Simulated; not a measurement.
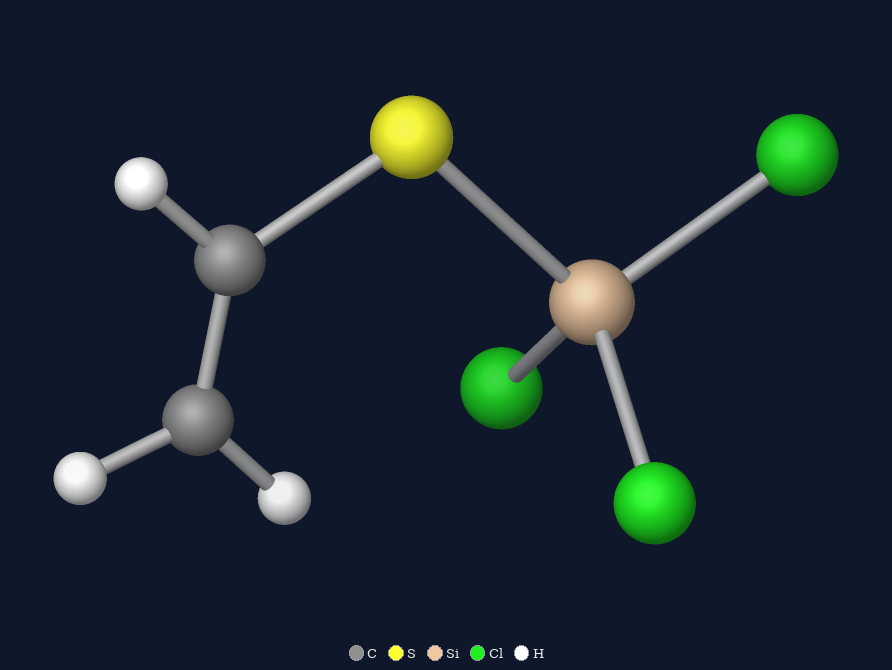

Starting geometry of the run.

The calculation was set up as follows.

```yaml
crystal:
  periodic: [false, false, false]
  atoms:
    - {symbol: C, position_ang: [-0.340350, -0.499690, -1.592890]}
    - {symbol: C, position_ang: [-0.105370, -1.409100, -0.666570]}
    - {symbol: S, position_ang: [0.198550, -1.171590, 1.054500]}
    - {symbol: Si, position_ang: [0.277020, 0.961310, 1.410630]}
    - {symbol: Cl, position_ang: [0.705390, 1.134790, 3.367290]}
    - {symbol: Cl, position_ang: [-1.492130, 1.856050, 1.015930]}
    - {symbol: Cl, position_ang: [1.722330, 1.837890, 0.303230]}
    - {symbol: H, position_ang: [-0.511110, -0.800670, -2.611900]}
    - {symbol: H, position_ang: [-0.375910, 0.555630, -1.391850]}
    - {symbol: H, position_ang: [-0.078420, -2.464610, -0.888380]}
basis:
  gaussian: {orbitals: def2-TZVP}
hamiltonian: {xc: pbe0, dispersion: d4}
relax: {f_tol: 0.005, max_steps: 150}
```

It was started with:

```sh
dft run in.yaml --threads 2 --pin off --events-out ev --progress --plain --max-ram 32768MiB --backend cuda --devices 0, --max-vram 18GiB
```

What the program printed (its end):

```
mean field -58388.90661359 eV, -2145.7527406270 hartree, gradient 6.6e-6 eV, S^2 0.000000; 1 other end points of the search recorded, 0 dependent functions left out
the calculation of the forces begins
reference -58388.90664662 eV, -2145.7527418409 hartree; 48, 48 occupied and 217, 217 virtual orbitals, 1835 factors
Total energy: -58389.31727786 eV, -2145.7678322607 hartree
Atom 0 at    -0.346962    -0.487785    -1.589219 Å, force    -0.000443    -0.000606    -0.001877 eV/Å
Atom 1 at    -0.101837    -1.379747    -0.640882 Å, force    -0.000029     0.000250    -0.001262 eV/Å
Atom 2 at     0.212936    -1.163728     1.076756 Å, force    -0.000209    -0.002197    -0.002494 eV/Å
Atom 3 at     0.279356     0.919370     1.392544 Å, force     0.000017     0.001449     0.000391 eV/Å
Atom 4 at     0.696996     1.105598     3.368221 Å, force    -0.000234    -0.000114    -0.000315 eV/Å
Atom 5 at    -1.482585     1.851075     0.989876 Å, force    -0.000174    -0.000677     0.000622 eV/Å
Atom 6 at     1.724345     1.842754     0.302601 Å, force     0.000422    -0.000099     0.000233 eV/Å
Atom 7 at    -0.516296    -0.828287    -2.603648 Å, force     0.000009    -0.001040     0.000503 eV/Å
Atom 8 at    -0.391476     0.579598    -1.417347 Å, force     0.000555     0.001173     0.000760 eV/Å
Atom 9 at    -0.074476    -2.438838    -0.878914 Å, force     0.000086     0.001860     0.003441 eV/Å
Dipole moment:    -0.048603    -0.166439    -0.275582 e Å
```

Cost: the PBE0-D4/def2-TZVP relaxation behind this (10 atoms in its input) took 39 s of wall time on one NVIDIA H100 GPU, with 2 threads of AMD EPYC 7R13. The host and GPU were shared, and the program was a development build.
